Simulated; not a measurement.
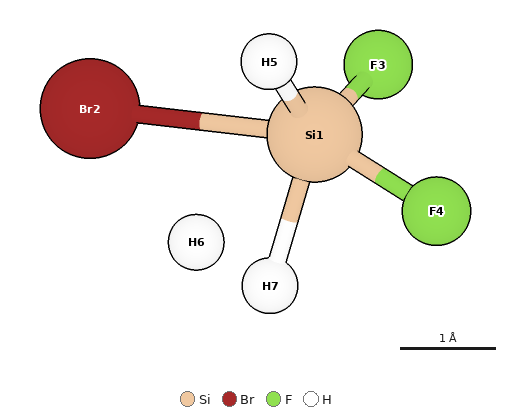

Figure 1. The structure as given in the input (ball-and-stick view, seen at a tilt; atoms are numbered from 1 in the order of the input).

Molecular dynamics of SiH$_{3}$BrF$_{2}$ (part 1 of 3)

The run: molecular dynamics of SiH$_{3}$BrF$_{2}$. Method and program: RKS PBE/def2-SVP.

It belongs to a series of runs on one base structure; here: dynamics from the highest image of the converged band. Figures and captions count atoms from 1; the log counts them from 0 in places.

### The input
```yaml
crystal:
  periodic: [false, false, false]
  atoms:
    - { symbol: Si, position_ang: [-0.388782, 0.145808, 0.282946] }
    - { symbol: Br, position_ang: [1.018827, -1.917187, -0.403441] }
    - { symbol: F, position_ang: [-1.621686, -0.351383, -0.640876] }
    - { symbol: F, position_ang: [-0.731351, 1.742252, 0.468605] }
    - { symbol: H, position_ang: [-0.248043, -0.296031, 1.688479] }
    - { symbol: H, position_ang: [1.106681, -0.121593, -0.726093] }
    - { symbol: H, position_ang: [0.864351, 0.798036, -0.66952] }
basis:
  gaussian: { orbitals: def2-SVP }
hamiltonian:
  xc: pbe
md:
  timestep: 0.5
  n_steps: 200
  ensemble: nve
  temperature: 100.0
  initial_velocities: maxwell_boltzmann
  seed: 5537
```

Run on 2 threads of Arm Neoverse V1, 24 GiB of memory available, shared host.

Command:
```bash
dft run input.yaml --threads 2 --pin off --max-ram 3072MiB --backend cpu --events-out ev --progress --plain --runs-dir out
```

### Output
```
Engine: dft, aarch64-unknown-linux-gnu
Functional definition: PBE
  parameter kappa = 0.804
  parameter beta = 0.06672455060314922
  exchange = pbe_x(kappa = kappa, mu = beta*pi^2/3)
  correlation = pbe_c(beta = beta)
1011 factors; their error is unknown
mean field evaluation 1: about -83370.3879 eV, gradient 4.2e1 eV
mean field evaluation 2: about -83360.0593 eV, gradient 9.2e1 eV
mean field evaluation 4: about -83373.1153 eV, gradient 3.6e0 eV
mean field evaluation 8: about -83373.0395 eV, gradient 1.5e-1 eV
mean field evaluation 16: about -83373.0396 eV, gradient 2.7e-5 eV
mean field -83373.03955658 eV, -3063.9026914285 hartree, gradient 2.7e-5 eV, S^2 0.000000; 0 other end points of the search recorded, 0 dependent functions left out
the calculation of the forces begins
reference -83373.03958473 eV, -3063.9026924630 hartree; 35, 35 occupied and 58, 58 virtual orbitals, 1011 factors
md step     0: t =     0.00 fs  T =   100.0 K  F+E_penalty+E_count = -83373.03955658 eV  E_kin = 0.064630 eV  conserved = -83372.97492658 eV  (25 SCF iters)
these checks for a lower state are left out or cut short: starts, cluster_reference, orbital_swaps, neighbouring_geometries, increment
1011 factors; their error is unknown
mean field -83373.03923467 eV, -3063.9026795984 hartree, gradient 1.8e-5 eV, S^2 0.000000; 0 other end points of the search recorded, 0 dependent functions left out
the calculation of the forces begins
reference -83373.03926285 eV, -3063.9026806339 hartree; 35, 35 occupied and 58, 58 virtual orbitals, 1011 factors
md step     1: t =     0.50 fs  T =    99.5 K  F+E_penalty+E_count = -83373.03923467 eV  E_kin = 0.064308 eV  conserved = -83372.97492645 eV  (29 SCF iters)
[... from here on the SCF iterations and repeated set-up lines of each step are left out, up to the last step ...]
md step     2: t =     1.00 fs  T =    97.9 K  F+E_penalty+E_count = -83373.03821091 eV  E_kin = 0.063288 eV  conserved = -83372.97492318 eV  (29 SCF iters)
md step     3: t =     1.50 fs  T =    95.4 K  F+E_penalty+E_count = -83373.03654198 eV  E_kin = 0.061625 eV  conserved = -83372.97491702 eV  (30 SCF iters)
md step     4: t =     2.00 fs  T =    91.9 K  F+E_penalty+E_count = -83373.03432993 eV  E_kin = 0.059421 eV  conserved = -83372.97490865 eV  (30 SCF iters)
md step     5: t =     2.50 fs  T =    87.9 K  F+E_penalty+E_count = -83373.03171077 eV  E_kin = 0.056812 eV  conserved = -83372.97489919 eV  (29 SCF iters)
md step     6: t =     3.00 fs  T =    83.5 K  F+E_penalty+E_count = -83373.02883691 eV  E_kin = 0.053947 eV  conserved = -83372.97488988 eV  (29 SCF iters)
md step     7: t =     3.50 fs  T =    78.9 K  F+E_penalty+E_count = -83373.02585693 eV  E_kin = 0.050975 eV  conserved = -83372.97488204 eV  (29 SCF iters)
md step     8: t =     4.00 fs  T =    74.3 K  F+E_penalty+E_count = -83373.02289644 eV  E_kin = 0.048020 eV  conserved = -83372.97487643 eV  (22 SCF iters)
md step     9: t =     4.50 fs  T =    69.9 K  F+E_penalty+E_count = -83373.02004532 eV  E_kin = 0.045172 eV  conserved = -83372.97487306 eV  (22 SCF iters)
md step    10: t =     5.00 fs  T =    65.7 K  F+E_penalty+E_count = -83373.01735547 eV  E_kin = 0.042483 eV  conserved = -83372.97487241 eV  (22 SCF iters)
md step    11: t =     5.50 fs  T =    61.8 K  F+E_penalty+E_count = -83373.01484410 eV  E_kin = 0.039972 eV  conserved = -83372.97487252 eV  (21 SCF iters)
md step    12: t =     6.00 fs  T =    58.2 K  F+E_penalty+E_count = -83373.01251118 eV  E_kin = 0.037639 eV  conserved = -83372.97487266 eV  (23 SCF iters)
md step    13: t =     6.50 fs  T =    54.9 K  F+E_penalty+E_count = -83373.01035512 eV  E_kin = 0.035483 eV  conserved = -83372.97487185 eV  (22 SCF iters)
md step    14: t =     7.00 fs  T =    51.9 K  F+E_penalty+E_count = -83373.00838927 eV  E_kin = 0.033520 eV  conserved = -83372.97486938 eV  (22 SCF iters)
md step    15: t =     7.50 fs  T =    49.2 K  F+E_penalty+E_count = -83373.00665267 eV  E_kin = 0.031788 eV  conserved = -83372.97486494 eV  (21 SCF iters)
md step    16: t =     8.00 fs  T =    47.0 K  F+E_penalty+E_count = -83373.00521394 eV  E_kin = 0.030355 eV  conserved = -83372.97485905 eV  (21 SCF iters)
md step    17: t =     8.50 fs  T =    45.4 K  F+E_penalty+E_count = -83373.00416626 eV  E_kin = 0.029314 eV  conserved = -83372.97485224 eV  (22 SCF iters)
md step    18: t =     9.00 fs  T =    44.5 K  F+E_penalty+E_count = -83373.00361744 eV  E_kin = 0.028772 eV  conserved = -83372.97484542 eV  (22 SCF iters)
md step    19: t =     9.50 fs  T =    44.6 K  F+E_penalty+E_count = -83373.00367542 eV  E_kin = 0.028836 eV  conserved = -83372.97483957 eV  (22 SCF iters)
md step    20: t =    10.00 fs  T =    45.8 K  F+E_penalty+E_count = -83373.00443260 eV  E_kin = 0.029597 eV  conserved = -83372.97483545 eV  (27 SCF iters)
md step    21: t =    10.50 fs  T =    48.1 K  F+E_penalty+E_count = -83373.00595189 eV  E_kin = 0.031118 eV  conserved = -83372.97483405 eV  (22 SCF iters)
md step    22: t =    11.00 fs  T =    51.7 K  F+E_penalty+E_count = -83373.00825446 eV  E_kin = 0.033419 eV  conserved = -83372.97483569 eV  (23 SCF iters)
md step    23: t =    11.50 fs  T =    56.4 K  F+E_penalty+E_count = -83373.01131344 eV  E_kin = 0.036473 eV  conserved = -83372.97484045 eV  (29 SCF iters)
md step    24: t =    12.00 fs  T =    62.2 K  F+E_penalty+E_count = -83373.01505258 eV  E_kin = 0.040205 eV  conserved = -83372.97484805 eV  (29 SCF iters)
md step    25: t =    12.50 fs  T =    68.8 K  F+E_penalty+E_count = -83373.01935142 eV  E_kin = 0.044494 eV  conserved = -83372.97485777 eV  (30 SCF iters)
md step    26: t =    13.00 fs  T =    76.1 K  F+E_penalty+E_count = -83373.02405733 eV  E_kin = 0.049189 eV  conserved = -83372.97486853 eV  (28 SCF iters)
md step    27: t =    13.50 fs  T =    83.7 K  F+E_penalty+E_count = -83373.02900395 eV  E_kin = 0.054125 eV  conserved = -83372.97487877 eV  (29 SCF iters)
md step    28: t =    14.00 fs  T =    91.5 K  F+E_penalty+E_count = -83373.03403539 eV  E_kin = 0.059149 eV  conserved = -83372.97488685 eV  (28 SCF iters)
md step    29: t =    14.50 fs  T =    99.2 K  F+E_penalty+E_count = -83373.03903273 eV  E_kin = 0.064142 eV  conserved = -83372.97489117 eV  (28 SCF iters)
md step    30: t =    15.00 fs  T =   106.8 K  F+E_penalty+E_count = -83373.04393877 eV  E_kin = 0.069048 eV  conserved = -83372.97489061 eV  (29 SCF iters)
md step    31: t =    15.50 fs  T =   114.3 K  F+E_penalty+E_count = -83373.04877400 eV  E_kin = 0.073889 eV  conserved = -83372.97488461 eV  (28 SCF iters)
md step    32: t =    16.00 fs  T =   121.9 K  F+E_penalty+E_count = -83373.05363913 eV  E_kin = 0.078764 eV  conserved = -83372.97487507 eV  (29 SCF iters)
md step    33: t =    16.50 fs  T =   129.7 K  F+E_penalty+E_count = -83373.05869366 eV  E_kin = 0.083830 eV  conserved = -83372.97486398 eV  (29 SCF iters)
md step    34: t =    17.00 fs  T =   138.1 K  F+E_penalty+E_count = -83373.06411889 eV  E_kin = 0.089264 eV  conserved = -83372.97485449 eV  (29 SCF iters)
md step    35: t =    17.50 fs  T =   147.3 K  F+E_penalty+E_count = -83373.07006815 eV  E_kin = 0.095219 eV  conserved = -83372.97484954 eV  (28 SCF iters)
md step    36: t =    18.00 fs  T =   157.5 K  F+E_penalty+E_count = -83373.07662216 eV  E_kin = 0.101772 eV  conserved = -83372.97485056 eV  (29 SCF iters)
md step    37: t =    18.50 fs  T =   168.5 K  F+E_penalty+E_count = -83373.08376711 eV  E_kin = 0.108910 eV  conserved = -83372.97485676 eV  (29 SCF iters)
md step    38: t =    19.00 fs  T =   180.3 K  F+E_penalty+E_count = -83373.09140667 eV  E_kin = 0.116541 eV  conserved = -83372.97486541 eV  (29 SCF iters)
md step    39: t =    19.50 fs  T =   192.7 K  F+E_penalty+E_count = -83373.09940640 eV  E_kin = 0.124534 eV  conserved = -83372.97487251 eV  (29 SCF iters)
md step    40: t =    20.00 fs  T =   205.4 K  F+E_penalty+E_count = -83373.10765597 eV  E_kin = 0.132782 eV  conserved = -83372.97487401 eV  (26 SCF iters)
md step    41: t =    20.50 fs  T =   218.6 K  F+E_penalty+E_count = -83373.11612878 eV  E_kin = 0.141260 eV  conserved = -83372.97486836 eV  (28 SCF iters)
md step    42: t =    21.00 fs  T =   232.2 K  F+E_penalty+E_count = -83373.12491390 eV  E_kin = 0.150058 eV  conserved = -83372.97485570 eV  (28 SCF iters)
md step    43: t =    21.50 fs  T =   246.6 K  F+E_penalty+E_count = -83373.13421303 eV  E_kin = 0.159375 eV  conserved = -83372.97483804 eV  (29 SCF iters)
md step    44: t =    22.00 fs  T =   262.2 K  F+E_penalty+E_count = -83373.14430173 eV  E_kin = 0.169481 eV  conserved = -83372.97482063 eV  (29 SCF iters)
md step    45: t =    22.50 fs  T =   279.5 K  F+E_penalty+E_count = -83373.15545867 eV  E_kin = 0.180650 eV  conserved = -83372.97480857 eV  (29 SCF iters)
md step    46: t =    23.00 fs  T =   298.7 K  F+E_penalty+E_count = -83373.16788680 eV  E_kin = 0.193081 eV  conserved = -83372.97480624 eV  (29 SCF iters)
md step    47: t =    23.50 fs  T =   320.0 K  F+E_penalty+E_count = -83373.18164459 eV  E_kin = 0.206828 eV  conserved = -83372.97481629 eV  (29 SCF iters)
md step    48: t =    24.00 fs  T =   343.1 K  F+E_penalty+E_count = -83373.19661000 eV  E_kin = 0.221772 eV  conserved = -83372.97483765 eV  (29 SCF iters)
md step    49: t =    24.50 fs  T =   367.7 K  F+E_penalty+E_count = -83373.21250148 eV  E_kin = 0.237637 eV  conserved = -83372.97486494 eV  (29 SCF iters)
md step    50: t =    25.00 fs  T =   393.1 K  F+E_penalty+E_count = -83373.22896628 eV  E_kin = 0.254078 eV  conserved = -83372.97488849 eV  (29 SCF iters)
md step    51: t =    25.50 fs  T =   419.0 K  F+E_penalty+E_count = -83373.24572563 eV  E_kin = 0.270827 eV  conserved = -83372.97489816 eV  (29 SCF iters)
md step    52: t =    26.00 fs  T =   445.4 K  F+E_penalty+E_count = -83373.26272382 eV  E_kin = 0.287835 eV  conserved = -83372.97488839 eV  (29 SCF iters)
md step    53: t =    26.50 fs  T =   472.4 K  F+E_penalty+E_count = -83373.28019934 eV  E_kin = 0.305335 eV  conserved = -83372.97486417 eV  (29 SCF iters)
md step    54: t =    27.00 fs  T =   500.9 K  F+E_penalty+E_count = -83373.29859708 eV  E_kin = 0.323757 eV  conserved = -83372.97484044 eV  (29 SCF iters)
md step    55: t =    27.50 fs  T =   531.5 K  F+E_penalty+E_count = -83373.31832503 eV  E_kin = 0.343488 eV  conserved = -83372.97483655 eV  (29 SCF iters)
md step    56: t =    28.00 fs  T =   564.1 K  F+E_penalty+E_count = -83373.33946531 eV  E_kin = 0.364604 eV  conserved = -83372.97486176 eV  (29 SCF iters)
md step    57: t =    28.50 fs  T =   598.4 K  F+E_penalty+E_count = -83373.36163351 eV  E_kin = 0.386724 eV  conserved = -83372.97490906 eV  (29 SCF iters)
md step    58: t =    29.00 fs  T =   633.0 K  F+E_penalty+E_count = -83373.38409711 eV  E_kin = 0.409140 eV  conserved = -83372.97495705 eV  (28 SCF iters)
md step    59: t =    29.50 fs  T =   667.1 K  F+E_penalty+E_count = -83373.40610295 eV  E_kin = 0.431119 eV  conserved = -83372.97498391 eV  (29 SCF iters)
md step    60: t =    30.00 fs  T =   699.7 K  F+E_penalty+E_count = -83373.42721446 eV  E_kin = 0.452235 eV  conserved = -83372.97497995 eV  (29 SCF iters)
md step    61: t =    30.50 fs  T =   731.1 K  F+E_penalty+E_count = -83373.44746952 eV  E_kin = 0.472519 eV  conserved = -83372.97495084 eV  (29 SCF iters)
md step    62: t =    31.00 fs  T =   761.8 K  F+E_penalty+E_count = -83373.46729612 eV  E_kin = 0.492382 eV  conserved = -83372.97491376 eV  (29 SCF iters)
md step    63: t =    31.50 fs  T =   792.8 K  F+E_penalty+E_count = -83373.48725102 eV  E_kin = 0.512363 eV  conserved = -83372.97488778 eV  (28 SCF iters)
md step    64: t =    32.00 fs  T =   824.4 K  F+E_penalty+E_count = -83373.50772046 eV  E_kin = 0.532834 eV  conserved = -83372.97488653 eV  (29 SCF iters)
md step    65: t =    32.50 fs  T =   856.9 K  F+E_penalty+E_count = -83373.52871148 eV  E_kin = 0.553800 eV  conserved = -83372.97491164 eV  (28 SCF iters)
md step    66: t =    33.00 fs  T =   889.5 K  F+E_penalty+E_count = -83373.54982742 eV  E_kin = 0.574876 eV  conserved = -83372.97495155 eV  (29 SCF iters)
md step    67: t =    33.50 fs  T =   921.3 K  F+E_penalty+E_count = -83373.57045103 eV  E_kin = 0.595466 eV  conserved = -83372.97498467 eV  (29 SCF iters)
md step    68: t =    34.00 fs  T =   951.7 K  F+E_penalty+E_count = -83373.59007911 eV  E_kin = 0.615090 eV  conserved = -83372.97498899 eV  (29 SCF iters)
md step    69: t =    34.50 fs  T =   980.5 K  F+E_penalty+E_count = -83373.60865564 eV  E_kin = 0.633700 eV  conserved = -83372.97495553 eV  (29 SCF iters)
md step    70: t =    35.00 fs  T =  1008.5 K  F+E_penalty+E_count = -83373.62669521 eV  E_kin = 0.651796 eV  conserved = -83372.97489927 eV  (29 SCF iters)
md step    71: t =    35.50 fs  T =  1037.0 K  F+E_penalty+E_count = -83373.64505057 eV  E_kin = 0.670198 eV  conserved = -83372.97485237 eV  (29 SCF iters)
md step    72: t =    36.00 fs  T =  1066.9 K  F+E_penalty+E_count = -83373.66441429 eV  E_kin = 0.689569 eV  conserved = -83372.97484529 eV  (28 SCF iters)
md step    73: t =    36.50 fs  T =  1098.5 K  F+E_penalty+E_count = -83373.68487231 eV  E_kin = 0.709990 eV  conserved = -83372.97488218 eV  (29 SCF iters)
md step    74: t =    37.00 fs  T =  1130.9 K  F+E_penalty+E_count = -83373.70585546 eV  E_kin = 0.730920 eV  conserved = -83372.97493547 eV  (29 SCF iters)
md step    75: t =    37.50 fs  T =  1162.9 K  F+E_penalty+E_count = -83373.72654494 eV  E_kin = 0.751576 eV  conserved = -83372.97496893 eV  (29 SCF iters)
md step    76: t =    38.00 fs  T =  1193.7 K  F+E_penalty+E_count = -83373.74642528 eV  E_kin = 0.771464 eV  conserved = -83372.97496153 eV  (29 SCF iters)
md step    77: t =    38.50 fs  T =  1223.4 K  F+E_penalty+E_count = -83373.76561117 eV  E_kin = 0.790693 eV  conserved = -83372.97491841 eV  (29 SCF iters)
md step    78: t =    39.00 fs  T =  1253.2 K  F+E_penalty+E_count = -83373.78477527 eV  E_kin = 0.809912 eV  conserved = -83372.97486369 eV  (27 SCF iters)
md step    79: t =    39.50 fs  T =  1284.2 K  F+E_penalty+E_count = -83373.80477559 eV  E_kin = 0.829951 eV  conserved = -83372.97482472 eV  (29 SCF iters)
md step    80: t =    40.00 fs  T =  1317.3 K  F+E_penalty+E_count = -83373.82621815 eV  E_kin = 0.851398 eV  conserved = -83372.97482061 eV  (29 SCF iters)
md step    81: t =    40.50 fs  T =  1352.8 K  F+E_penalty+E_count = -83373.84916370 eV  E_kin = 0.874311 eV  conserved = -83372.97485244 eV  (28 SCF iters)
md step    82: t =    41.00 fs  T =  1389.8 K  F+E_penalty+E_count = -83373.87310914 eV  E_kin = 0.898206 eV  conserved = -83372.97490311 eV  (29 SCF iters)
md step    83: t =    41.50 fs  T =  1427.1 K  F+E_penalty+E_count = -83373.89725226 eV  E_kin = 0.922308 eV  conserved = -83372.97494461 eV  (29 SCF iters)
md step    84: t =    42.00 fs  T =  1463.7 K  F+E_penalty+E_count = -83373.92093091 eV  E_kin = 0.945980 eV  conserved = -83372.97495071 eV  (29 SCF iters)
md step    85: t =    42.50 fs  T =  1499.5 K  F+E_penalty+E_count = -83373.94402123 eV  E_kin = 0.969106 eV  conserved = -83372.97491527 eV  (29 SCF iters)
md step    86: t =    43.00 fs  T =  1535.2 K  F+E_penalty+E_count = -83373.96703035 eV  E_kin = 0.992170 eV  conserved = -83372.97486003 eV  (29 SCF iters)
md step    87: t =    43.50 fs  T =  1571.9 K  F+E_penalty+E_count = -83373.99076185 eV  E_kin = 1.015937 eV  conserved = -83372.97482516 eV  (29 SCF iters)
md step    88: t =    44.00 fs  T =  1610.5 K  F+E_penalty+E_count = -83374.01572300 eV  E_kin = 1.040884 eV  conserved = -83372.97483929 eV  (30 SCF iters)
md step    89: t =    44.50 fs  T =  1650.6 K  F+E_penalty+E_count = -83374.04170625 eV  E_kin = 1.066810 eV  conserved = -83372.97489663 eV  (30 SCF iters)
md step    90: t =    45.00 fs  T =  1691.0 K  F+E_penalty+E_count = -83374.06788164 eV  E_kin = 1.092921 eV  conserved = -83372.97496039 eV  (30 SCF iters)
```

Timing: the PBE/def2-SVP dynamics run behind this (7 atoms in its input) took 4.4 min of wall time on 2 threads of Arm Neoverse V1. The machine was shared with other jobs. The program was a development build.
